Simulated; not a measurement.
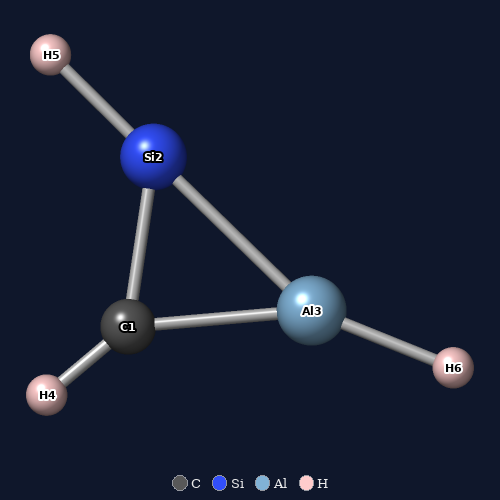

The system is CH₃AlSi (SMILES [CH]1=[SiH][AlH]1) with the probe Cu+; the picture shows it without the atoms that are moved over the map. 
- The probe is moved over the molecule's main plane.
- The first coordinate is: x of the probe's Cu atom; the second: y of the probe's Cu atom.
- Nothing is relaxed (molecule and probe rigid).
- The grid has 11 × 11 points. At 24 points there is no value (left out of the scan, as a rule where atoms come close).
- Points are written as (first, second).
- All energies are given in eV relative to molecule and probe far apart, each relaxed in its own basis (no counterpoise correction).
- Energies and slopes of some neighbouring points disagree (a jump in structure or state, or too coarse a mesh).
- All numbers below come from an electronic-structure code, RKS BHLYP-D4/def2-TZVP.

Range: x of the probe's Cu atom from −5.40 to 5.40 Å; y of the probe's Cu atom from −5.40 to 5.40 Å.

**What landscape does the calculation give?**

The lowest grid point is at (0.00 Å, 3.24 Å) [nearest 1 Si at 2.89 Å], −2.00 eV from molecule and probe far apart, each relaxed in its own basis (no counterpoise correction). The highest grid point, (5.40 Å, −5.40 Å), lies 1.97 eV above the lowest.

```csv
"y of the probe's Cu atom ↓, x of the probe's Cu atom →",−5.40,−4.32,−3.24,−2.16,−1.08,0.00,1.08,2.16,3.24,4.32,5.40
5.40,−0.05,−0.06,−0.11,−0.19,−0.26,−0.28,−0.22,−0.14,−0.08,−0.05,−0.04
4.32,−0.08,−0.11,−0.25,−0.50,−0.77,−0.84,−0.64,−0.39,−0.23,−0.12,−0.07
3.24,−0.16,−0.33,−0.63,−1.15,−1.75,−2.00,−1.48,−1.03,−0.75,−0.41,−0.17
2.16,−0.33,−0.84,−1.26,−0.62,–,–,–,−0.51,−1.19,−1.05,−0.37
1.08,−0.51,−1.30,–,–,–,–,–,–,–,−1.37,−0.53
0.00,−0.51,−1.32,–,–,–,–,–,–,–,−1.29,−0.46
−1.08,−0.36,−0.86,−1.49,−0.97,–,–,–,–,−1.14,−0.70,−0.26
−2.16,−0.21,−0.42,−0.84,−1.56,–,–,−0.80,−1.40,−0.66,−0.29,−0.12
−3.24,−0.12,−0.20,−0.41,−0.89,−0.86,–,−1.26,−0.72,−0.31,−0.13,−0.06
−4.32,−0.08,−0.12,−0.21,−0.39,−0.60,−0.66,−0.50,−0.27,−0.12,−0.06,−0.04
−5.40,−0.07,−0.08,−0.12,−0.17,−0.23,−0.23,−0.18,−0.11,−0.06,−0.04,−0.03
```

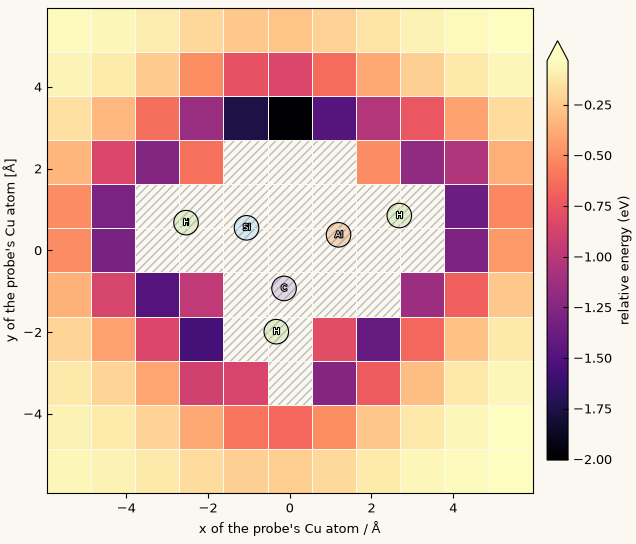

Drawn: one coloured cell a grid point, labelled circles for the molecule's atoms, projected on the plane, one colour for all values above the top of the scale, hatched blanks where no value was computed.

Time for the 97 points that were run: 23 min on 1 thread of Intel(R) Xeon(R) Platinum 8259CL CPU @ 2.50GHz (Skylake/Cascade Lake), with other jobs on the host.
